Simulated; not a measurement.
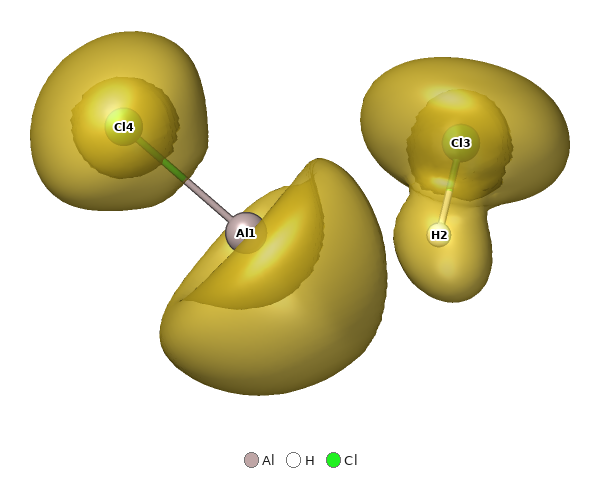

Figure 1: AlCl···HCl. Isosurface of the electron localisation function at 0.75 (yellow), seen at a tilt. Core shells and regions of very low density are left out.

Not at a stationary point (largest force 0.8 eV/Å).

Level of theory: RKS PBE-D4/def2-mTZVP.

```xyz
4

Al   -0.9237    0.0000    0.3779
H     1.5959    0.0000    1.5043
Cl    2.5088    0.0000    0.5176
Cl   -1.8141    0.0000   -1.6106
```

**Describe the localisation domains.**

The ELF exceeds this value in one region on Cl in which the atom's valence shell and bonds are merged, one lobe on Al, pointing away from the bonds (lone pairs) and one joined region spread over several atoms (Cl, H), in which their bonds and any lone pairs are merged.

Values along some short contacts:
Al1···H2 (2.76 Å): the ELF dips to about 0.10 between them. Al–Cl (2.18 Å): the ELF peaks at about 0.85 in the valence shell of Cl, 0.9 Å from its nucleus, and is about 0.75 at the midpoint.

The PBE-D4/def2-mTZVP relaxation behind this (4 atoms in its input) took 5 s of wall time on 2 threads of Intel Xeon 6975P-C (Granite Rapids), with a peak memory of 0.13 GiB. The host was shared, so the time is rough. The program was a development build.
